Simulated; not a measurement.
# Scatterers in a linear Sn chain

Wanted: T(E), conductance and thermopower of the chain with each of a few defects.

Method: DFT PBE, plane waves, PAW; relaxation of a chain's period, in the first sound run; inputs show where later runs differ.

## 1. The structure

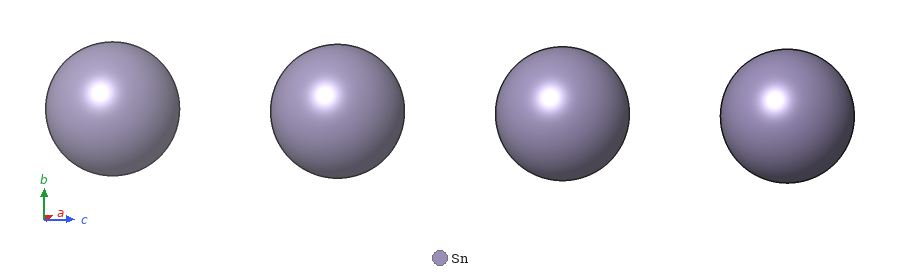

The cell as given, from the side, with the c axis across the page (tin purple). 1×1×3 cells are drawn. Some periodic images of atoms are drawn too.

The cell holds 1 atom: 1 Sn. Cell: a = 7.500 Å, b = 7.500 Å, c = 2.585 Å, α = 90.0°, β = 90.0°, γ = 90.0°. Vacuum lies along a and b. The structure's axis is c.

## 2. The relaxed wire

Band widths follow the bond lengths, so the chain is relaxed first. The atoms and the third cell vector are free; the box across stays fixed as vacuum. Moments are seeded so that a magnetic state can form if it lies lower. A Fermi-Dirac smearing is set since the result may be a metal. The pressure printed is a third of the stress's trace over the whole box, vacuum included; only the stress along the axis is relaxed.

Input file input.yaml:

```yaml
crystal:
  lattice:
    - [7.5, 0.0, 0.0]
    - [0.0, 7.5, 0.0]
    - [0.0, 0.0, 2.5854]
  atoms:
    - { symbol: Sn, position: [0.5, 0.5, 0.0], spin: 0.5 }
magnetization:
  spin_polarized: true
kpoints:
  mp_grid: { grid: [1, 1, 31] }
scf:
  occupations: { method: fermi_dirac, width: 0.05 }
hamiltonian:
  xc: pbe
relax:
  cell: { fix: [a, b, alpha, beta, gamma] }
  max_steps: 60
```

Started as:

```sh
$ dft run input.yaml --threads 4 --pin off --max-ram 8192MiB --backend cpu --events-out ev --progress --plain --runs-dir out
```

Numbers of over 12 decimals in the logs are rounded to 6 here.

What it wrote:

```text
Engine: dft, x86_64-unknown-linux-gnu
Pseudopotentials: kind: paw
Pseudopotential: Sn, paw, valence charge 14, recommended cutoff 420 eV (normal), Sn.paw
Functional definition: PBE
  parameter kappa = 0.804
  parameter beta = 0.066725
  exchange = pbe_x(kappa = kappa, mu = beta*pi^2/3)
  correlation = pbe_c(beta = beta)
Crystal: 1 atoms, lattice volume = 145.429 Å³
Basis set: ecut = 420 eV, 2857 PW (Γ), exchange–correlation on 108×108×36 points (8 copies of the dense FFT grid, shifted against one another)
Bands: 12, of which v1, the nominal top of the filled ones, is band 7 counted from 1 (6 counted from 0)
Symmetry: 16 space group operations
Space group: P4/mmm (ITA 123), of the structure as read, at distance tolerance 5.3e-5 Å
Magnetic group: BNS 123.339 (UNI 999), of the structure as read, at distance tolerance 5.3e-5 Å
k-points: 16 of 31
Non-local potential: Sn, projectors of the file, l = 0: 2, l = 1: 2, l = 2: 2, l = 3: 2
PAW form: soft (Blöchl's): semilocal exchange-correlation on the pseudo side does not see the compensation charge
PAW one-centre angular grid: Sn, 590 points (default); XC on 64 Gauss nodes
Initial density: superposition of atomic densities (neutral atoms: chi_scale 0, normalization atom)
Starting moments: Σ|m| = 0.5 μB on 1 of 1 site
Initial wavefunctions: pseudopotential atomic-orbital guess
Functional: x = pbe(κ = 0.804, μ = 0.219515), c = pbe(β = 0.066725)
iter 1 solved again at ethr=1.22e-3 eV; its pass at ethr=3.10e-3 eV (dr2=1.71e-1 eV) is discarded
SCF iter   1: F=—  HF=-6022.777890 eV  |F-HF|=—  |Δ(HF+E_count)|=         —  Δρ=1.18e-2 (↑1.18e-2 ↓1.14e-2)  dr2=1.73e-1  dr2_m=1.57e-1  M=0.055 μB ∫|m|=0.055 μB  β_m=0.30  ethr=1.22e-3  ⟨swp⟩=1.0  Hψ=3439  notcnv=0
preconditioner: auto → none  [insulator: Δε(μ)=0.212 eV  Ē_g=8.920 eV  σ=0.050 eV  W_gap=0.52  n_scr=12 (ndim 8)  ℏωp=6.2 eV  f_vac=0.606  D(μ)=0.83/eV (n_scr^D=4)  ε∞_Penn≈1.5]
SCF iter   2: F=—  HF=-6022.749550 eV  |F-HF|=—  |Δ(HF+E_count)|=   2.83e-2  Δρ=8.21e-3 (↑8.21e-3 ↓7.99e-3)  dr2=6.13e-2  dr2_m=7.86e-2  M=0.046 μB ∫|m|=0.046 μB  β_m=0.30  ethr=1.22e-3  ⟨swp⟩=2.0  Hψ=494  notcnv=0
SCF iter   3: F=—  HF=-6022.735924 eV  |F-HF|=—  |Δ(HF+E_count)|=   1.36e-2  Δρ=5.55e-3 (↑5.35e-3 ↓5.55e-3)  dr2=1.01e-3  dr2_m=3.93e-2  M=0.038 μB ∫|m|=0.038 μB  β_m=0.30  ethr=4.38e-4  ⟨swp⟩=2.7  Hψ=659  notcnv=0
SCF iter   4: F=—  HF=-6022.739874 eV  |F-HF|=—  |Δ(HF+E_count)|=   3.95e-3  Δρ=3.93e-3 (↑3.76e-3 ↓3.93e-3)  dr2=1.52e-4  dr2_m=1.96e-2  M=0.032 μB ∫|m|=0.032 μB  β_m=0.30  ethr=7.24e-6  ⟨swp⟩=2.6  Hψ=673  notcnv=0
SCF iter   5: F=—  HF=-6022.741906 eV  |F-HF|=—  |Δ(HF+E_count)|=   2.03e-3  Δρ=2.76e-3 (↑2.68e-3 ↓2.76e-3)  dr2=1.02e-5  dr2_m=9.85e-3  M=0.026 μB ∫|m|=0.026 μB  β_m=0.30  ethr=1.09e-6  ⟨swp⟩=2.3  Hψ=596  notcnv=0
SCF iter   6: F=—  HF=-6022.742928 eV  |F-HF|=—  |Δ(HF+E_count)|=   1.02e-3  Δρ=1.92e-3 (↑1.92e-3 ↓1.92e-3)  dr2=3.32e-7  dr2_m=4.93e-3  M=0.022 μB ∫|m|=0.022 μB  β_m=0.30  ethr=7.32e-8  ⟨swp⟩=1.9  Hψ=539  notcnv=0
SCF iter   7: F=—  HF=-6022.743462 eV  |F-HF|=—  |Δ(HF+E_count)|=   5.35e-4  Δρ=1.36e-3 (↑1.36e-3 ↓1.36e-3)  dr2=6.50e-8  dr2_m=2.48e-3  M=0.018 μB ∫|m|=0.018 μB  β_m=0.30  ethr=2.37e-9  ⟨swp⟩=2.6  Hψ=657  notcnv=0
Mixer restart at iter 7: flushing history
spin-set hold released at iteration 7 (site moments contracting): the magnetisation degrees of freedom join the quasi-Newton model from the next iteration; the mixer history was flushed
SCF iter   8: F=—  HF=-6022.743747 eV  |F-HF|=—  |Δ(HF+E_count)|=   2.85e-4  Δρ=9.68e-4 (↑9.68e-4 ↓9.68e-4)  dr2=2.90e-8  dr2_m=1.25e-3  M=0.015 μB ∫|m|=0.015 μB  β_m=0.65  ethr=4.64e-10  ⟨swp⟩=2.9  Hψ=676  notcnv=0
SCF iter   9: F=—  HF=-6022.744094 eV  |F-HF|=—  |Δ(HF+E_count)|=   3.47e-4  Δρ=4.27e-5 (↑4.27e-5 ↓4.27e-5)  dr2=1.48e-9  dr2_m=2.43e-6  M=0.005 μB ∫|m|=0.005 μB  β_m=0.82  ethr=2.07e-10  ⟨swp⟩=3.5  Hψ=888  notcnv=0
SCF iter  10: F=—  HF=-6022.744107 eV  |F-HF|=—  |Δ(HF+E_count)|=   1.35e-5  Δρ=2.27e-5 (↑2.27e-5 ↓2.26e-5)  dr2=4.44e-10  dr2_m=6.86e-7  M=0.003 μB ∫|m|=0.003 μB  β_m=0.91  ethr=1.06e-11  ⟨swp⟩=5.2  Hψ=1238  notcnv=0
SCF iter  11: F=—  HF=-6022.744112 eV  |F-HF|=—  |Δ(HF+E_count)|=   4.37e-6  Δρ=1.66e-6 (↑1.56e-6 ↓1.66e-6)  dr2=3.74e-9  dr2_m=2.65e-9  M=0.000 μB ∫|m|=0.000 μB  β_m=0.94  ethr=3.17e-12  ⟨swp⟩=5.2  Hψ=1239  notcnv=0
SCF iter  12: F=—  HF=-6022.744112 eV  |F-HF|=—  |Δ(HF+E_count)|=   1.80e-8  Δρ=7.35e-7 (↑7.26e-7 ↓7.35e-7)  dr2=3.10e-9  dr2_m=5.83e-11  M=0.000 μB ∫|m|=0.000 μB  β_m=0.76  ethr=3.17e-12  ⟨swp⟩=4.0  Hψ=1014  notcnv=0
SCF iter  13: F=-6022.744112 eV  HF=-6022.744112 eV  |F-HF|=3.55e-11  |Δ(HF+E_count)|=   1.58e-9  Δρ=9.85e-8 (↑9.70e-8 ↓9.85e-8)  dr2=3.91e-13  dr2_m=1.26e-11  M=0.000 μB ∫|m|=0.000 μB  ethr=3.17e-12  ⟨swp⟩=3.0  Hψ=966  notcnv=0
WARN: the starting moments were not kept: the SCF closed with an absolute magnetisation of 4.9e-6 μB, where they sum to 0.5 μB in size (1 site). That is at most 0.1 of that sum. Measured as dr2_m measures the in/out step, that magnetisation stands 1.8e-12 eV from none, at or under the dr2_threshold of 1.0e-7 eV: it is no larger than a step whose dr2_m would equal this threshold. The system may hold no moment; this SC [...]
SCF 1 converged in 13 iterations: F = -6022.744112 eV  dr2 = 3.91e-13
  greatest PAW one-centre occupation: 0.991 electrons in one spin orbital (limit 2), on the Sn atom at site 0 (counted from 0), in its partial waves of l = 2
relax step   1: F+E_penalty+E_count = -6022.74411169 eV  Δ(F+E_penalty+E_count) = +0.000e0 eV  max|allowed force component| = 0.000e0 eV/Å  Δτ_max = 0.0000 Å  P = +1.419 GPa  Ω = 145.429 Å³  fix = [a, b, alpha, beta, gamma]  reactions: a +0.250, b +0.250 GPa  (13 SCF iters, dr2 threshold 1.00e-7 eV, accepted)
Crystal: 1 atoms, lattice volume = 152.518 Å³
Basis set: ecut = 420 eV, 3033 PW (Γ), exchange–correlation on 108×108×36 points (8 copies of the dense FFT grid, shifted against one another)
Initial density: handed on by an earlier stage of this run
Starting moments: Σ|m| = 0.5 μB on 1 of 1 site; this step starts from the density that it was given
Initial wavefunctions: those handed on with the density
iter 1 solved again at ethr=4.38e-5 eV; its pass at ethr=3.10e-3 eV (dr2=6.13e-3 eV) is discarded
SCF iter   1: F=—  HF=-6022.827630 eV  |F-HF|=—  |Δ(HF+E_count)|=         —  Δρ=8.92e-4 (↑8.09e-4 ↓8.92e-4)  dr2=6.41e-3  dr2_m=2.40e-4  M=-0.007 μB ∫|m|=0.007 μB  β_m=0.30  ethr=4.38e-5  ⟨swp⟩=1.5  Hψ=3293  notcnv=0
[...]
SCF iter   7: F=-6022.830549 eV  HF=-6022.830549 eV  |F-HF|=9.44e-10  |Δ(HF+E_count)|=   5.37e-9  Δρ=4.95e-7 (↑4.79e-7 ↓4.95e-7)  dr2=9.86e-12  dr2_m=3.31e-10  M=-0.000 μB ∫|m|=0.000 μB  β_m=0.98  ethr=6.62e-12  ⟨swp⟩=1.5  Hψ=1130  notcnv=0
iter 8 did not close the SCF: its close was put off for a magnetic moment that had not settled (scf_convergence_deferred on its scf_iter line)
SCF iter   8: F=-6022.830549 eV  HF=-6022.830549 eV  |F-HF|=1.81e-10  |Δ(HF+E_count)|=   2.78e-9  Δρ=2.13e-7 (↑2.06e-7 ↓2.13e-7)  dr2=9.41e-12  dr2_m=5.97e-11  M=-0.000 μB ∫|m|=0.000 μB  β_m=0.99  ethr=1.00e-12  ⟨swp⟩=1.0  Hψ=1128  notcnv=0
SCF iter   9: F=-6022.830549 eV  HF=-6022.830549 eV  |F-HF|=9.09e-13  |Δ(HF+E_count)|=  5.93e-10  Δρ=1.40e-8 (↑1.40e-8 ↓1.35e-8)  dr2=5.50e-13  dr2_m=8.74e-14  M=-0.000 μB ∫|m|=0.000 μB  ethr=1.00e-12  ⟨swp⟩=1.0  Hψ=1123  notcnv=0
the starting moments were not kept: the SCF closed with an absolute magnetisation of 1.9e-6 μB, where they sum to 0.5 μB in size (1 site). That is at most 0.1 of that sum. Measured as dr2_m measures the in/out step, that magnetisation stands 2.9e-13 eV from none, at or under the dr2_threshold of 1.0e-7 eV: it is no larger than a step whose dr2_m would equal this threshold.
SCF 3 converged in 9 iterations: F = -6022.830549 eV  dr2 = 5.50e-13
relax step   3: F+E_penalty+E_count = -6022.83054933 eV  Δ(F+E_penalty+E_count) = -4.706e-3 eV  max|allowed force component| = 0.000e0 eV/Å  Δτ_max = 0.0000 Å  P = +0.333 GPa  Ω = 153.895 Å³  energy of the carried Pulay correction = -5.425e-4 eV  fix = [a, b, alpha, beta, gamma]  reactions: a +0.247, b +0.247 GPa  (9 SCF iters, dr2 threshold 1.00e-7 eV, accepted)
[...]
relax step   4: F+E_penalty+E_count = -6022.82170628 eV  Δ(F+E_penalty+E_count) = +8.843e-3 eV  max|allowed force component| = 0.000e0 eV/Å  Δτ_max = 0.0000 Å  P = -0.216 GPa  Ω = 160.585 Å³  energy of the carried Pulay correction = -9.614e-4 eV  fix = [a, b, alpha, beta, gamma]  (8 SCF iters, dr2 threshold 1.00e-7 eV, rejected (line search))
[...]
relax step   5: F+E_penalty+E_count = -6022.83530192 eV  Δ(F+E_penalty+E_count) = -4.753e-3 eV  max|allowed force component| = 0.000e0 eV/Å  Δτ_max = 0.0000 Å  P = +0.228 GPa  Ω = 155.962 Å³  energy of the carried Pulay correction = -6.728e-4 eV  fix = [a, b, alpha, beta, gamma]  reactions: a +0.243, b +0.243 GPa  (9 SCF iters, accepted)
[...]
relax step   6: F+E_penalty+E_count = -6022.83574090 eV  Δ(F+E_penalty+E_count) = -4.390e-4 eV  max|allowed force component| = 0.000e0 eV/Å  Δτ_max = 0.0000 Å  P = +0.156 GPa  Ω = 156.794 Å³  energy of the carried Pulay correction = -7.251e-4 eV  fix = [a, b, alpha, beta, gamma]  reactions: a +0.242, b +0.242 GPa  (7 SCF iters, dr2 threshold 9.83e-8 eV, accepted)
Basis set: ecut = 420 eV, 3129 PW (Γ), exchange–correlation on 108×108×40 points (8 copies of the dense FFT grid, shifted against one another)
Initial wavefunctions: pseudopotential atomic-orbital guess (no wavefunctions were taken with the density)
iter 1 solved again at ethr=7.34e-7 eV; its pass at ethr=3.10e-3 eV (dr2=1.03e-4 eV) is discarded
SCF iter   1: F=—  HF=-6022.836257 eV  |F-HF|=—  |Δ(HF+E_count)|=         —  Δρ=2.37e-5 (↑2.37e-5 ↓2.37e-5)  dr2=7.69e-7  dr2_m=7.62e-12  M=-0.000 μB ∫|m|=0.000 μB  β_m=0.30  ethr=7.34e-7  ⟨swp⟩=2.8  Hψ=3652  notcnv=0
preconditioner: auto → none  [insulator: Δε(μ)=0.199 eV  Ē_g=8.155 eV  σ=0.050 eV  W_gap=0.67  n_scr=12 (ndim 8)  ℏωp=5.9 eV  f_vac=0.627  D(μ)=1.28/eV (n_scr^D=8)  ε∞_Penn≈1.5]
SCF iter   2: F=—  HF=-6022.836257 eV  |F-HF|=—  |Δ(HF+E_count)|=   3.87e-7  Δρ=1.61e-5 (↑1.61e-5 ↓1.61e-5)  dr2=3.14e-7  dr2_m=5.70e-12  M=-0.000 μB ∫|m|=0.000 μB  β_m=0.54  ethr=5.49e-9  ⟨swp⟩=2.2  Hψ=599  notcnv=0
SCF iter   3: F=—  HF=-6022.836258 eV  |F-HF|=—  |Δ(HF+E_count)|=   8.13e-7  Δρ=2.59e-6 (↑2.59e-6 ↓2.59e-6)  dr2=8.40e-9  dr2_m=1.74e-12  M=-0.000 μB ∫|m|=0.000 μB  β_m=0.65  ethr=2.24e-9  ⟨swp⟩=2.4  Hψ=612  notcnv=0
SCF iter   4: F=—  HF=-6022.836258 eV  |F-HF|=—  |Δ(HF+E_count)|=   3.03e-8  Δρ=2.12e-7 (↑2.12e-7 ↓2.11e-7)  dr2=1.18e-10  dr2_m=5.66e-13  M=-0.000 μB ∫|m|=0.000 μB  β_m=0.65  ethr=6.00e-11  ⟨swp⟩=2.0  Hψ=482  notcnv=0
SCF iter   5: F=-6022.836258 eV  HF=-6022.836258 eV  |F-HF|=1.00e-11  |Δ(HF+E_count)|=   1.25e-8  Δρ=5.33e-8 (↑5.33e-8 ↓5.02e-8)  dr2=7.20e-12  dr2_m=2.64e-13  M=-0.000 μB ∫|m|=0.000 μB  ethr=1.00e-12  ⟨swp⟩=6.3  Hψ=1522  notcnv=0
the starting moments were not kept: the SCF closed with an absolute magnetisation of 2.3e-6 μB, where they sum to 0.5 μB in size (1 site). That is at most 0.1 of that sum. Measured as dr2_m measures the in/out step, that magnetisation stands 3.4e-13 eV from none, at or under the dr2_threshold of 1.0e-11 eV: it is no larger than a step whose dr2_m would equal this threshold.
SCF 7 converged in 5 iterations: F = -6022.836258 eV  dr2 = 7.20e-12
relax step   7: F+E_penalty+E_count = -6022.83625792 eV  Δ(F+E_penalty+E_count) = -5.170e-4 eV  max|allowed force component| = 0.000e0 eV/Å  Δτ_max = 0.0000 Å  P = +0.152 GPa  Ω = 156.794 Å³  fix = [a, b, alpha, beta, gamma]  reactions: a +0.240, b +0.240 GPa  stress off target by 2.45e-2 GPa on what of the cell is left free  SCF on the basis re-selected at this cell (its energy is not comparable with the rows above)  (5 SCF iters)
basis re-selected at this cell: Δ(F+E_penalty+E_count) = -5.170e-4 eV, ΔP = -0.004 GPa vs the last step (what re-selecting the basis moved, of the pressure what is left beyond the Pulay correction that the steps carried, after the strain that the cell walked since its last selection, with what the two solves' SCF thresholds leave and, on support functions, any second-order correction that the steps lacked; it is no measure of the basis error at this ecutwfc). The dense FFT grid was sized anew with the basis: this SCF ran on 54×54×20 points, the steps before it on 54×54×18, so part of this shift can come from that change (see relax.cell in the input reference). [rest of the remark cut]
SCF converged after 5 iterations
Magnetization: -0.0000 μB (7.0000 up, 7.0000 down)
Absolute magnetization: 0.0000 μB (∫|ρ↑−ρ↓|, with the PAW one-centre terms)
Spin contamination: 0.0000 ħ² per cell (⟨S²⟩ above its minimum at these occupations)
Per-site moments (μB) at R_I (Å): [(-5.905273356205926e-7, 1.149821)]
Free energy (F): -6022.836258 eV
Harris-Foulkes:  -6022.836258 eV  (|F-HF|=1.00e-11)
Internal energy: -6022.825862 eV  (E = F + TS)
E sigma→0 (E₀):  -6022.831060 eV
Entropy (-TS):   -0.010396 eV (-10.396 meV/atom)
Fermi energy:    -1.733841 eV
--- Per-component energies (eV) ---
  E_band       = -251.262216
  E_kinetic    = 185.120001
  E_local      = -2477.335024  (includes V_loc(G=0)·N_el)
  E_nonlocal   = -32.695258
  E_hartree    = 1260.196326
  E_xc         = -381.322214
  E_vxc        = -94.078564  (∫ρ·V_xc dr)
  E_paw        = -4134.637834  (= ΣΔE_a)
  E_vpaw       = -352.666033  (= ΣTr[D̂ρ^β])
  E_aug_tail   = -0.000000  (compensation charges beyond the density's cutoff)
  E_ewald      = -442.151859
  E_smearing   = -0.010396  (= −TS)
  E_closure    = -0.000000  (closes the sum)
  Σ components = -6022.836258   (vs F -6022.836258, Δ=0.00e0)
--- Forces (eV/Å), atoms counted from 1 ---
  atom   1  Sn     0.00000000    -0.00000000     0.00000000
  max |Σ_I F_I| component: 6.31e-30 eV/Å
--- Stress (GPa, compression-positive) ---
        0.240371       0.000000       0.000000
        0.000000       0.240371       0.000000
        0.000000       0.000000      -0.024524
  P = ⅓ Tr σ = 0.1521 GPa (1.521 kbar)
--- Relaxed structure (6 steps of the walk, 5 accepted, 1 SCFs on fresh bases) ---
  F+E_penalty+E_count = -6022.83625792 eV   max|allowed force component| = 0.000e0 eV/Å   (the final SCF, on the basis selected at the relaxed cell)
  cell:  # Å, volume = 156.7938 Å³
    - [7.5, 0.0, 0.0]
    - [0.0, 7.5, 0.0]
    - [0.0, 0.0, 2.787445]
  atoms:
    - { symbol: Sn, position: [0.5, 0.5, 0.0] }
```

It took 5.5 s on 4 threads of AMD EPYC 9B14 (Zen 4), shared host; peak memory 0.47 GiB.

Relaxation path:

```
step  energy less that of the first step (eV)  largest force component (eV/Å)  pressure (GPa)  volume (Å³)
   1                                   0.0000                          0.0000            1.42       145.43
   2                                  -0.0817                          0.0000            0.37       152.52
   3                                  -0.0864                          0.0000            0.33       153.89
   4                                  -0.0776                          0.0000           -0.22       160.58
   5                                  -0.0912                          0.0000            0.23       155.96
   6                                  -0.0916                          0.0000            0.16       156.79
  7*                                  -0.0921                          0.0000            0.15       156.79
```

Relaxation steps marked * repeat the geometry before them on a plane-wave basis chosen anew for their cell, so energy and pressure can jump there. Relaxation step 4 was tried and not accepted.

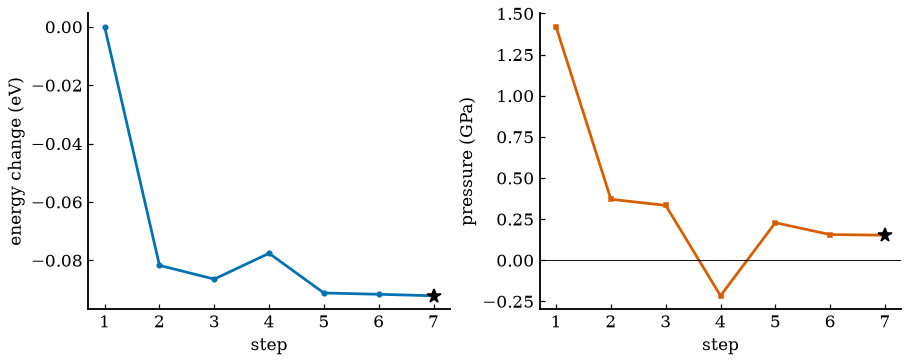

Energy and pressure along the relaxation. Stars mark steps on a basis chosen anew.

```
cell as run  before  after  change
      c (Å)   2.585  2.787  +7.8 %
```

Final coordinates:

```cif
data_structure
_symmetry_space_group_name_H-M 'P 1'
_symmetry_Int_Tables_number 1
_cell_length_a 7.5000
_cell_length_b 7.5000
_cell_length_c 2.7874
_cell_angle_alpha 90.000
_cell_angle_beta 90.000
_cell_angle_gamma 90.000
_cell_volume 156.79
loop_
_atom_site_label
_atom_site_type_symbol
_atom_site_fract_x
_atom_site_fract_y
_atom_site_fract_z
_atom_site_occupancy
Sn1 Sn 0.50000 0.50000 0.00000 1
```

This step gave:

* energy at zero smearing: -6022.8311 eV
* cell length along the wire: 2.787 Å

The cell's length comes to 2.787 Å with no moment.

(Continued in part 2 of 6.)

[Logs are printed without paths, hosts, clocks, repeated set-up lines and the standing remarks that a program may print on its own settings, such as how far it seeks lower states.]

[Hosts, paths, dates, database ids (printed as entryN), source tags and the programs' standing remarks are cut or masked in the printed files.]
